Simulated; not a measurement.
# HfTi3O8: the cell at several levels of theory, part 3 of 3

The system is HfTi3O8 built on the rutile host prototype, a generated structure that needn't be the ground state.

Plane waves. The steps go on from the part before.

### 4 Relaxation with PBEsol

Start: the result of step 2.

input.yaml reads:

```yaml
crystal:
  lattice:
    - [3.3126248788, -3.3357202437, 0.0]
    - [3.3126248788, 3.3357202437, 0.0]
    - [0.0, 0.0, 6.078674151]
  atoms:
    - { symbol: Ti, position: [0.5, 0.5, 0.2444564948] }
    - { symbol: Ti, position: [0.0, 0.0, 0.0] }
    - { symbol: O, position: [0.1994185473, 0.1994185473, 0.236229379] }
    - { symbol: O, position: [0.8005814527, 0.8005814527, 0.236229379] }
    - { symbol: O, position: [0.6936761527, 0.3063238473, 0.0] }
    - { symbol: O, position: [0.3063238473, 0.6936761527, 0.0] }
    - { symbol: Ti, position: [0.5, 0.5, 0.7555435052] }
    - { symbol: Hf, position: [0.0, 0.0, 0.5] }
    - { symbol: O, position: [0.1994185473, 0.1994185473, 0.763770621] }
    - { symbol: O, position: [0.8005814527, 0.8005814527, 0.763770621] }
    - { symbol: O, position: [0.6866817213, 0.3133182787, 0.5] }
    - { symbol: O, position: [0.3133182787, 0.6866817213, 0.5] }
kpoints:
  mp_grid: { grid: [6, 6, 4] }
hamiltonian:
  xc: pbesol
scf:
  occupations: { method: fermi_dirac, width: 0.02 }
relax:
  f_tol: 0.005
  cell: {}
```

What it wrote:

```text
Engine: dft, x86_64-unknown-linux-gnu
Pseudopotentials: kind: paw
Pseudopotential: Ti, paw, valence charge 12, recommended cutoff 420 eV (normal), Ti.paw
Pseudopotential: O, paw, valence charge 6, recommended cutoff 420 eV (normal), O.paw
Pseudopotential: Hf, paw, valence charge 26, recommended cutoff 420 eV (normal), Hf.paw
Functional definition: PBEsol
  exchange = pbesol_x
  correlation = pbesol_c
Crystal: 12 atoms, lattice volume = 134.339 Å³
Basis set: ecut = 420 eV, 2613 PW (Γ), exchange–correlation on 64×64×90 points (8 copies of the dense FFT grid, shifted against one another)
Bands: 67, of which v1, the nominal top of the filled ones, is band 55 counted from 1 (54 counted from 0)
Symmetry: 8 space group operations
Space group: Cmmm (ITA 65), of the structure as read, at distance tolerance 5.1e-5 Å
k-points: 39 of 144
Non-local potential: Ti, projectors of the file, l = 0: 3, l = 1: 2, l = 2: 3, l = 3: 1
Non-local potential: O, projectors of the file, l = 0: 2, l = 1: 2, l = 2: 1
Non-local potential: Hf, projectors of the file, l = 0: 3, l = 1: 2, l = 2: 2, l = 3: 3
PAW form: soft (Blöchl's): semilocal exchange-correlation on the pseudo side does not see the compensation charge
PAW frozen core: Ti, regenerated for the run's functional, and the local potential with it (the file was generated under x = pbe(κ = 0.804, μ = 0.2195149727645171), c = pbe(β = 0.06672455060314922))
PAW frozen core: O, regenerated for the run's functional, and the local potential with it (the file was generated under x = pbe(κ = 0.804, μ = 0.2195149727645171), c = pbe(β = 0.06672455060314922))
PAW frozen core: Hf, regenerated for the run's functional, and the local potential with it (the file was generated under x = pbe(κ = 0.804, μ = 0.2195149727645171), c = pbe(β = 0.06672455060314922))
PAW one-centre angular grid: Ti, 590 points (default); XC on 64 Gauss nodes
PAW one-centre angular grid: O, 110 points (default); XC on 64 Gauss nodes
PAW one-centre angular grid: Hf, 590 points (default); XC on 64 Gauss nodes
Initial density: superposition of atomic densities (neutral atoms: chi_scale 0, normalization atom), corrected by the library's trained network
Initial wavefunctions: pseudopotential atomic-orbital guess
Functional: x = pbesol(κ = 0.804, μ = 0.12345679012345678), c = pbesol(β = 0.046)
SCF iter   1: F=—  HF=-27524.306930 eV  |F-HF|=—  |Δ(HF+E_count)|=         —  Δρ=1.82e-2  dr2=3.71e-1  ethr=1.77e-3  ⟨swp⟩=5.6  Hψ=8863  notcnv=0  defer=1
preconditioner: auto → Resta (q_TF=auto, 2.639 Å⁻¹)  ε∞=7.0  [insulator: Δε(μ)=1.766 eV  Ē_g=11.945 eV  σ=0.020 eV  W_gap=1.00  n_scr=36 (ndim 8)  ℏωp=29.4 eV  f_vac=0.042  D(μ)=0.00/eV (n_scr^D=0)  ε∞_Penn≈7.0]
SCF iter   2: F=—  HF=-27524.238695 eV  |F-HF|=—  |Δ(HF+E_count)|=   6.82e-2  Δρ=7.90e-3  dr2=8.16e-2  ethr=3.37e-4  ⟨swp⟩=2.1  Hψ=4744  notcnv=0  defer=122
SCF iter   3: F=—  HF=-27524.224942 eV  |F-HF|=—  |Δ(HF+E_count)|=   1.38e-2  Δρ=2.32e-3  dr2=6.25e-3  ethr=7.42e-5  ⟨swp⟩=2.2  Hψ=3779  notcnv=0  defer=122
SCF iter   4: F=—  HF=-27524.224205 eV  |F-HF|=—  |Δ(HF+E_count)|=   7.37e-4  Δρ=8.16e-4  dr2=7.16e-4  ethr=5.69e-6  ⟨swp⟩=2.0  Hψ=4313  notcnv=0  defer=122
SCF iter   5: F=—  HF=-27524.224476 eV  |F-HF|=—  |Δ(HF+E_count)|=   2.71e-4  Δρ=4.98e-4  dr2=3.10e-4  ethr=6.51e-7  ⟨swp⟩=2.0  Hψ=3841  notcnv=0  defer=122
SCF iter   6: F=—  HF=-27524.223811 eV  |F-HF|=—  |Δ(HF+E_count)|=   6.65e-4  Δρ=8.26e-5  dr2=7.73e-6  ethr=2.81e-7  ⟨swp⟩=2.0  Hψ=3894  notcnv=0  defer=122
SCF iter   7: F=—  HF=-27524.224207 eV  |F-HF|=—  |Δ(HF+E_count)|=   3.96e-4  Δρ=5.74e-5  dr2=4.71e-6  ethr=7.03e-9  ⟨swp⟩=2.0  Hψ=4639  notcnv=0  defer=122
SCF iter   8: F=—  HF=-27524.224207 eV  |F-HF|=—  |Δ(HF+E_count)|=   2.44e-7  Δρ=1.91e-5  dr2=4.16e-7  ethr=4.28e-9  ⟨swp⟩=2.0  Hψ=3952  notcnv=0  defer=122
SCF iter   9: F=-27524.224207 eV  HF=-27524.224207 eV  |F-HF|=6.84e-9  |Δ(HF+E_count)|=   5.63e-8  Δρ=5.19e-6  dr2=5.25e-8  ethr=9.09e-11  ⟨swp⟩=4.0  Hψ=8583  notcnv=0
SCF 1 converged in 9 iterations: F = -27524.224207 eV  dr2 = 5.25e-8
relax step   1: F+E_penalty+E_count = -27524.22420723 eV  Δ(F+E_penalty+E_count) = +0.000e0 eV  max|allowed force component| = 8.745e-2 eV/Å  Δτ_max = 0.0000 Å  P = -6.668 GPa  Ω = 134.339 Å³  (9 SCF iters, dr2 threshold 1.00e-7 eV, accepted)
Crystal: 12 atoms, lattice volume = 130.972 Å³
Basis set: ecut = 420 eV, 2545 PW (Γ), exchange–correlation on 64×64×90 points (8 copies of the dense FFT grid, shifted against one another)
Initial density: handed on by an earlier stage of this run
Initial wavefunctions: those handed on with the density
iter 1 solved again at ethr=3.23e-5 eV; its pass at ethr=3.10e-3 eV (dr2=3.55e-2 eV) is discarded
SCF iter   1: F=—  HF=-27524.327440 eV  |F-HF|=—  |Δ(HF+E_count)|=         —  Δρ=4.62e-3  dr2=3.67e-2  ethr=3.23e-5  ⟨swp⟩=2.0  Hψ=12001  notcnv=0
preconditioner: auto → Resta (q_TF=auto, 2.650 Å⁻¹)  ε∞=5.0  [insulator: Δε(μ)=2.024 eV  Ē_g=16.461 eV  σ=0.020 eV  W_gap=1.00  n_scr=36 (ndim 8)  ℏωp=32.8 eV  f_vac=0.030  D(μ)=0.00/eV (n_scr^D=0)  ε∞_Penn≈5.0]
SCF iter   2: F=—  HF=-27524.321103 eV  |F-HF|=—  |Δ(HF+E_count)|=   6.34e-3  Δρ=2.49e-3  dr2=9.98e-3  ethr=3.23e-5  ⟨swp⟩=2.6  Hψ=4564  notcnv=0
SCF iter   3: F=—  HF=-27524.319564 eV  |F-HF|=—  |Δ(HF+E_count)|=   1.54e-3  Δρ=1.06e-3  dr2=2.51e-3  ethr=9.08e-6  ⟨swp⟩=2.0  Hψ=4008  notcnv=0
SCF iter   4: F=—  HF=-27524.318855 eV  |F-HF|=—  |Δ(HF+E_count)|=   7.09e-4  Δρ=5.34e-4  dr2=6.28e-4  ethr=2.28e-6  ⟨swp⟩=2.0  Hψ=3764  notcnv=0
SCF iter   5: F=—  HF=-27524.318791 eV  |F-HF|=—  |Δ(HF+E_count)|=   6.37e-5  Δρ=2.03e-4  dr2=7.55e-5  ethr=5.71e-7  ⟨swp⟩=2.0  Hψ=4758  notcnv=0
SCF iter   6: F=—  HF=-27524.318807 eV  |F-HF|=—  |Δ(HF+E_count)|=   1.56e-5  Δρ=6.59e-5  dr2=7.52e-6  ethr=6.87e-8  ⟨swp⟩=2.0  Hψ=4770  notcnv=0
SCF iter   7: F=—  HF=-27524.318808 eV  |F-HF|=—  |Δ(HF+E_count)|=   1.36e-6  Δρ=3.03e-5  dr2=1.50e-6  ethr=6.84e-9  ⟨swp⟩=2.0  Hψ=4632  notcnv=0
SCF iter   8: F=-27524.318809 eV  HF=-27524.318809 eV  |F-HF|=4.62e-8  |Δ(HF+E_count)|=   4.50e-7  Δρ=1.34e-5  dr2=2.38e-7  ethr=1.09e-9  ⟨swp⟩=4.0  Hψ=8199  notcnv=0
SCF 2 converged in 8 iterations: F = -27524.318809 eV  dr2 = 2.38e-7
relax step   2: F+E_penalty+E_count = -27524.31880874 eV  Δ(F+E_penalty+E_count) = -9.460e-2 eV  max|allowed force component| = 1.710e-1 eV/Å  Δτ_max = 0.0056 Å  P = -0.857 GPa  Ω = 130.972 Å³  energy of the carried Pulay correction = +1.633e-2 eV  (8 SCF iters, dr2 threshold 1.20e-6 eV, accepted)
Crystal: 12 atoms, lattice volume = 130.399 Å³
Basis set: ecut = 420 eV, 2533 PW (Γ), exchange–correlation on 64×64×90 points (8 copies of the dense FFT grid, shifted against one another)
iter 1 solved again at ethr=8.34e-7 eV; its pass at ethr=3.10e-3 eV (dr2=9.18e-4 eV) is discarded
SCF iter   1: F=—  HF=-27524.325761 eV  |F-HF|=—  |Δ(HF+E_count)|=         —  Δρ=8.89e-4  dr2=8.26e-4  ethr=8.34e-7  ⟨swp⟩=2.3  Hψ=12344  notcnv=0
preconditioner: auto → Resta (q_TF=auto, 2.652 Å⁻¹)  ε∞=5.0  [insulator: Δε(μ)=1.997 eV  Ē_g=16.441 eV  σ=0.020 eV  W_gap=1.00  n_scr=36 (ndim 8)  ℏωp=32.8 eV  f_vac=0.033  D(μ)=0.00/eV (n_scr^D=0)  ε∞_Penn≈5.0]
SCF iter   2: F=—  HF=-27524.325580 eV  |F-HF|=—  |Δ(HF+E_count)|=   1.81e-4  Δρ=4.14e-4  dr2=2.26e-4  ethr=7.50e-7  ⟨swp⟩=2.0  Hψ=4154  notcnv=0
SCF iter   3: F=—  HF=-27524.325558 eV  |F-HF|=—  |Δ(HF+E_count)|=   2.22e-5  Δρ=2.23e-4  dr2=5.43e-5  ethr=2.05e-7  ⟨swp⟩=2.1  Hψ=3322  notcnv=0
SCF iter   4: F=—  HF=-27524.325554 eV  |F-HF|=—  |Δ(HF+E_count)|=   3.97e-6  Δρ=7.07e-5  dr2=6.08e-6  ethr=4.94e-8  ⟨swp⟩=2.0  Hψ=3711  notcnv=0
SCF iter   5: F=-27524.325555 eV  HF=-27524.325555 eV  |F-HF|=1.95e-7  |Δ(HF+E_count)|=   1.44e-6  Δρ=1.91e-5  dr2=5.01e-7  ethr=1.09e-9  ⟨swp⟩=4.0  Hψ=8712  notcnv=0
SCF 3 converged in 5 iterations: F = -27524.325555 eV  dr2 = 5.01e-7
relax step   3: F+E_penalty+E_count = -27524.32555518 eV  Δ(F+E_penalty+E_count) = -6.746e-3 eV  max|allowed force component| = 3.890e-2 eV/Å  Δτ_max = 0.0060 Å  P = +0.062 GPa  Ω = 130.399 Å³  energy of the carried Pulay correction = +1.915e-2 eV  (5 SCF iters, dr2 threshold 1.20e-6 eV, accepted)
[... 9 lines left out ...]
relax step   4: F+E_penalty+E_count = -27524.32573284 eV  Δ(F+E_penalty+E_count) = -1.777e-4 eV  max|allowed force component| = 1.919e-2 eV/Å  Δτ_max = 0.0010 Å  P = +0.035 GPa  Ω = 130.396 Å³  energy of the carried Pulay correction = +1.917e-2 eV  (5 SCF iters, dr2 threshold 9.46e-8 eV, accepted)
[... 9 lines left out ...]
relax step   5: F+E_penalty+E_count = -27524.32579485 eV  Δ(F+E_penalty+E_count) = -6.201e-5 eV  max|allowed force component| = 7.430e-3 eV/Å  Δτ_max = 0.0015 Å  P = -0.010 GPa  Ω = 130.393 Å³  energy of the carried Pulay correction = +1.918e-2 eV  (5 SCF iters, dr2 threshold 4.14e-8 eV, accepted)
[... 10 lines left out ...]
relax step   6: F+E_penalty+E_count = -27524.32585226 eV  Δ(F+E_penalty+E_count) = -5.741e-5 eV  max|allowed force component| = 2.732e-3 eV/Å  Δτ_max = 0.0004 Å  P = +0.002 GPa  Ω = 130.383 Å³  energy of the carried Pulay correction = +1.923e-2 eV  (6 SCF iters, dr2 threshold 3.45e-9 eV, accepted)
[... 12 lines left out ...]
relax step   7: F+E_penalty+E_count = -27524.30986722 eV  Δ(F+E_penalty+E_count) = +1.599e-2 eV  max|allowed force component| = 2.747e-3 eV/Å  Δτ_max = 0.0000 Å  P = -0.230 GPa  Ω = 130.383 Å³  stress off target by 2.61e-1 GPa  SCF on the basis re-selected at this cell (its energy is not comparable with the rows above)  (8 SCF iters)
[... 10 lines left out ...]
relax step   8: F+E_penalty+E_count = -27524.31062694 eV  Δ(F+E_penalty+E_count) = -7.597e-4 eV  max|allowed force component| = 1.443e-3 eV/Å  Δτ_max = 0.0005 Å  P = +0.009 GPa  Ω = 130.246 Å³  energy of the carried Pulay correction = +6.643e-4 eV  (5 SCF iters, dr2 threshold 1.71e-7 eV, accepted)
iter 1 solved again at ethr=4.70e-8 eV; its pass at ethr=3.10e-3 eV (dr2=5.17e-5 eV) is discarded
SCF iter   1: F=—  HF=-27524.309535 eV  |F-HF|=—  |Δ(HF+E_count)|=         —  Δρ=1.35e-5  dr2=1.09e-7  ethr=4.70e-8  ⟨swp⟩=3.9  Hψ=16195  notcnv=0
preconditioner: auto → Resta (q_TF=auto, 2.653 Å⁻¹)  ε∞=5.0  [insulator: Δε(μ)=1.990 eV  Ē_g=16.444 eV  σ=0.020 eV  W_gap=1.00  n_scr=36 (ndim 8)  ℏωp=32.9 eV  f_vac=0.033  D(μ)=0.00/eV (n_scr^D=0)  ε∞_Penn≈5.0]
SCF iter   2: F=—  HF=-27524.309932 eV  |F-HF|=—  |Δ(HF+E_count)|=   3.97e-4  Δρ=7.53e-6  dr2=5.08e-8  ethr=9.95e-11  ⟨swp⟩=2.1  Hψ=4760  notcnv=0
SCF iter   3: F=—  HF=-27524.309932 eV  |F-HF|=—  |Δ(HF+E_count)|=   1.77e-8  Δρ=4.17e-6  dr2=2.20e-8  ethr=4.62e-11  ⟨swp⟩=2.0  Hψ=3652  notcnv=0
SCF iter   4: F=—  HF=-27524.309932 eV  |F-HF|=—  |Δ(HF+E_count)|=   4.26e-9  Δρ=1.33e-6  dr2=2.07e-9  ethr=2.00e-11  ⟨swp⟩=2.0  Hψ=3534  notcnv=0
SCF iter   5: F=—  HF=-27524.309932 eV  |F-HF|=—  |Δ(HF+E_count)|=  5.38e-10  Δρ=9.19e-7  dr2=1.10e-9  ethr=1.88e-12  ⟨swp⟩=2.0  Hψ=4641  notcnv=0
SCF iter   6: F=—  HF=-27524.309932 eV  |F-HF|=—  |Δ(HF+E_count)|=  3.64e-12  Δρ=3.38e-7  dr2=1.52e-10  ethr=1.00e-12  ⟨swp⟩=2.0  Hψ=3899  notcnv=0
SCF iter   7: F=-27524.309932 eV  HF=-27524.309932 eV  |F-HF|=1.09e-11  |Δ(HF+E_count)|=  1.82e-11  Δρ=1.44e-7  dr2=3.12e-11  ethr=1.00e-12  ⟨swp⟩=4.0  Hψ=8200  notcnv=0
SCF 9 converged in 7 iterations: F = -27524.309932 eV  dr2 = 3.12e-11
relax step   9: F+E_penalty+E_count = -27524.30993172 eV  Δ(F+E_penalty+E_count) = +6.952e-4 eV  max|allowed force component| = 1.346e-3 eV/Å  Δτ_max = 0.0000 Å  P = +0.004 GPa  Ω = 130.246 Å³  stress off target by 5.48e-3 GPa  SCF on the basis re-selected at this cell (its energy is not comparable with the rows above)  (7 SCF iters)
basis re-selected at this cell: Δ(F+E_penalty+E_count) = +6.952e-4 eV, ΔP = -0.005 GPa vs the last step (what re-selecting the basis moved, of the pressure what is left beyond the Pulay correction that the steps carried, after the strain that the cell walked since its last selection, with what the two solves' SCF thresholds leave and, on support functions, any second-order correction that the steps lacked; it is no measure of the basis error at this ecutwfc). This SCF's stress stands 5.48e-3 GPa from its target on what of the cell is left free (relax.cell.stress_tol is 5.00e-2 GPa) and its largest allowed force component is 1.35e-3 eV/Å (relax.f_tol is 5.00e-3 eV/Å): within both
SCF converged after 7 iterations
Free energy (F): -27524.309932 eV
Harris-Foulkes:  -27524.309932 eV  (|F-HF|=1.09e-11)
Internal energy: -27524.309932 eV  (E = F + TS)
E sigma→0 (E₀):  -27524.309932 eV
Fermi energy:    11.100197 eV
--- Per-component energies (eV) ---
  E_band       = -665.228907
  E_kinetic    = 2637.093210
  E_local      = -11539.430399  (includes V_loc(G=0)·N_el)
  E_nonlocal   = -839.851815
  E_hartree    = 4911.627730
  E_xc         = -1173.647087
  E_vxc        = -1382.489531  (∫ρ·V_xc dr)
  E_paw        = -11085.447195  (= ΣΔE_a)
  E_vpaw       = 636.174140  (= ΣTr[D̂ρ^β])
  E_aug_tail   = 0.020266  (compensation charges beyond the density's cutoff)
  E_ewald      = -10436.626190
  E_core_change = 1.951548  (= ΣΔE_core)
  E_smearing   = -0.000000  (= −TS)
  E_closure    = -0.000000  (closes the sum)
  Σ components = -27524.309932   (vs F -27524.309932, Δ=0.00e0)
--- Forces (eV/Å), atoms counted from 1 ---
  atom   1  Ti    -0.00000000    -0.00000000    -0.00010240
  atom   2  Ti     0.00000000     0.00000000     0.00000000
  atom   3  O      0.00051749    -0.00000000     0.00003070
  atom   4  O     -0.00051749     0.00000000     0.00003070
  atom   5  O      0.00000000     0.00040987    -0.00000000
  atom   6  O     -0.00000000    -0.00040987     0.00000000
  atom   7  Ti     0.00000000     0.00000000     0.00010240
  atom   8  Hf     0.00000000     0.00000000     0.00000000
  atom   9  O      0.00051749    -0.00000000    -0.00003070
  atom  10  O     -0.00051749     0.00000000    -0.00003070
  atom  11  O      0.00000000     0.00134624    -0.00000000
  atom  12  O     -0.00000000    -0.00134624     0.00000000
  max |Σ_I F_I| component: 7.70e-18 eV/Å
--- Stress (GPa, compression-positive) ---
        0.001824      -0.000000      -0.000000
       -0.000000       0.003673       0.000000
       -0.000000       0.000000       0.005481
  P = ⅓ Tr σ = 0.0037 GPa (0.037 kbar)
--- Band table (eV; the first three rows and the last of 39) ---
  k-point 0: bands = ["-50.3149", "-46.4736", "-46.4385", "-46.3763", "-23.0941", "-22.9084", "-22.8692", "-22.8462", "-22.7856", "-22.7604", "-22.6935", "-22.6893", "-22.6849", "-19.2724", "-19.1853", "-19.1572", "-7.9515", "-6.8957", "-6.7025", "-6.4387", "-6.4219", "-6.3500", "-6.0228", "-5.9206", "-0.1535", "-0.1519", "-0.1460", "-0.1360", "-0.1272", "-0.1191", "-0.1162", "4.2797", "4.7462", "5.2063", "5.5693", "5.7800", "6.2951", "6.3101", "6.4131", "6.4605", "6.5011", "6.5510", "7.3084", "7.4278", "7.5556", "7.6626", "7.7952", "8.0854", "8.2267", "8.5844", "8.9108", "9.4074", "9.6725", "9.6733", "10.1133", "12.2301", "12.4768", "12.6363", "12.6798", "13.0953", "13.1307", "13.1482", "13.8199", "13.9648", "14.6938", "15.1281", "15.4696"]
  k-point 1: bands = ["-50.3148", "-46.4688", "-46.4433", "-46.3764", "-23.0382", "-22.8983", "-22.8559", "-22.8411", "-22.7915", "-22.7761", "-22.7487", "-22.6922", "-22.6828", "-19.2932", "-19.1868", "-19.1573", "-7.7758", "-6.8654", "-6.7119", "-6.6093", "-6.3515", "-6.2893", "-6.1179", "-5.9933", "-0.1561", "-0.1533", "-0.1462", "-0.1362", "-0.1284", "-0.1184", "-0.1163", "4.5251", "4.9198", "5.3843", "5.6496", "5.8043", "6.0930", "6.1426", "6.1759", "6.2183", "6.4038", "6.7169", "6.8154", "7.7027", "7.7523", "7.8145", "7.9718", "8.2226", "8.5981", "8.7642", "8.7872", "8.8136", "9.3829", "9.4409", "10.0319", "12.4344", "12.4718", "12.6603", "12.8876", "13.0240", "13.1588", "13.1723", "13.6850", "14.1267", "14.7323", "14.9347", "15.1733"]
  k-point 2: bands = ["-50.3148", "-46.4602", "-46.4520", "-46.3764", "-22.9245", "-22.8921", "-22.8618", "-22.8345", "-22.8334", "-22.8006", "-22.7989", "-22.6910", "-22.6811", "-19.3141", "-19.1884", "-19.1573", "-7.3825", "-7.2691", "-6.6449", "-6.4371", "-6.3524", "-6.2921", "-6.2102", "-6.1369", "-0.1603", "-0.1531", "-0.1464", "-0.1364", "-0.1295", "-0.1177", "-0.1164", "5.0352", "5.2720", "5.2781", "5.4774", "5.8737", "5.9195", "5.9348", "6.0081", "6.0421", "6.3404", "6.7379", "6.8838", "7.6490", "7.6622", "8.1889", "8.2541", "8.3451", "8.3705", "8.7038", "8.7792", "8.8656", "8.9732", "9.4288", "9.7863", "12.3251", "12.5212", "12.9274", "12.9479", "13.1721", "13.2280", "13.2902", "13.3482", "14.2718", "14.4313", "14.9246", "15.1631"]
  k-point 38: bands = ["-50.3147", "-46.4597", "-46.4519", "-46.3767", "-22.9239", "-22.8869", "-22.8661", "-22.8424", "-22.8404", "-22.8027", "-22.8015", "-22.6870", "-22.6779", "-19.3122", "-19.1941", "-19.1654", "-6.9911", "-6.8423", "-6.7663", "-6.6775", "-6.5444", "-6.3858", "-6.3179", "-6.2207", "-0.1601", "-0.1493", "-0.1493", "-0.1340", "-0.1276", "-0.1255", "-0.1236", "5.0461", "5.1482", "5.2736", "5.3711", "5.4211", "5.4491", "5.5810", "5.6743", "7.2415", "7.3793", "7.3881", "7.4615", "7.9550", "8.1439", "8.1767", "8.2464", "8.2915", "8.3745", "8.4861", "8.5159", "8.6683", "8.7150", "8.9116", "9.1396", "12.5638", "12.8967", "12.9811", "12.9938", "13.1439", "13.1731", "13.3168", "13.3740", "13.5475", "14.5584", "14.9734", "15.8941"]
--- Relaxed structure (7 steps of the walk, 7 accepted, 2 SCFs on fresh bases) ---
  F+E_penalty+E_count = -27524.30993172 eV   max|allowed force component| = 1.346e-3 eV/Å   (the final SCF, on the basis selected at the relaxed cell)
  cell:  # Å, volume = 130.2462 Å³
    - [3.276711857171162, -3.29786988926271, 1.0211630616449263e-33]
    - [3.276711857171162, 3.29786988926271, 6.6052819803381935e-34]
    - [1.542953634079285e-33, -3.2859197762799586e-34, 6.026473846488579]
  atoms:
    - { symbol: Ti, position: [0.49999999999999994, 0.49999999999999994, 0.24462321986102953] }
    - { symbol: Ti, position: [-1.6194233260786604e-20, -1.6194233260786712e-20, 1.7464575347417558e-20] }
    - { symbol: O, position: [0.2000466504060075, 0.2000466504060075, 0.23619584600657653] }
    - { symbol: O, position: [0.7999533495939923, 0.7999533495939923, 0.23619584600657653] }
    - { symbol: O, position: [0.694589463882502, 0.3054105361174979, 1.746457534741756e-20] }
    - { symbol: O, position: [0.3054105361174979, 0.694589463882502, 1.746457534741756e-20] }
    - { symbol: Ti, position: [0.49999999999999994, 0.49999999999999994, 0.7553767801389704] }
    - { symbol: Hf, position: [-1.619423326078682e-20, -1.6194233260786525e-20, 0.49999999999999994] }
    - { symbol: O, position: [0.2000466504060075, 0.2000466504060075, 0.7638041539934233] }
    - { symbol: O, position: [0.7999533495939923, 0.7999533495939923, 0.7638041539934233] }
    - { symbol: O, position: [0.6868169933718199, 0.31318300662818, 0.49999999999999994] }
    - { symbol: O, position: [0.31318300662818, 0.6868169933718199, 0.49999999999999994] }
```

It took 25 s on 1 × NVIDIA H100 80GB HBM3 with 2 threads of AMD EPYC 7R13 (Zen 3), shared host; peak host memory 1.2 GiB.

Ionic steps:

| step | energy change (meV/atom) | largest force (eV/Å) | pressure (GPa) | volume (Å³/atom) |
| --- | --- | --- | --- | --- |
| 1 | 0.0 | 0.0874 | -6.67 | 11.195 |
| 2 | -7.9 | 0.1710 | -0.86 | 10.914 |
| 3 | -8.4 | 0.0389 | 0.06 | 10.867 |
| 4 | -8.5 | 0.0192 | 0.03 | 10.866 |
| 5 | -8.5 | 0.0074 | -0.01 | 10.866 |
| 6 | -8.5 | 0.0027 | 0.00 | 10.865 |
| 7 | -7.1 | 0.0027 | -0.23 | 10.865 |
| 8 | -7.2 | 0.0014 | 0.01 | 10.854 |
| 9 | -7.1 | 0.0013 | 0.00 | 10.854 |

Steps 7, 9 solve the same cell on a plane-wave basis chosen anew, so the energy can jump there without a move.

The table lists every geometry solved, with passes on a fresh basis, whose energies don't compare exactly with the rows above.

|  | before | after | change |
| --- | --- | --- | --- |
| a (Å) | 6.625 | 6.553 | -1.08 % |
| b (Å) | 6.671 | 6.596 | -1.13 % |
| c (Å) | 6.079 | 6.026 | -0.86 % |
| volume (Å³/atom) | 11.195 | 10.854 | -3.05 % |
| shortest distance (Å) | 1.951 | 1.935 | -0.83 % |
| space group | Cmmm | Cmmm | same |

### 5 Results

This closing draws on all 3 parts.

| level | a (Å) | b (Å) | c (Å) | volume (Å³/atom) | space group | SCF geometries |
| --- | --- | --- | --- | --- | --- | --- |
| PBE | 6.625 | 6.671 | 6.079 | 11.195 | Cmmm | 12 |
| r2SCAN | 6.560 | 6.607 | 6.053 | 10.931 | Cmmm | 7 |
| PBEsol | 6.553 | 6.596 | 6.026 | 10.854 | Cmmm | 9 |

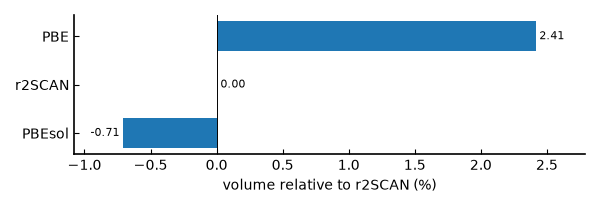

Relaxed volume of each level against r2SCAN.

From the start to the first minimum the volume moved by -24.2 %. PBEsol gives the smallest cell and PBE the largest; they differ by 3.1 % in volume, a mean of 1.0 % in length. The meshes differ: PBE 4×4×4, r2SCAN 6×6×4, PBEsol 6×6×4.
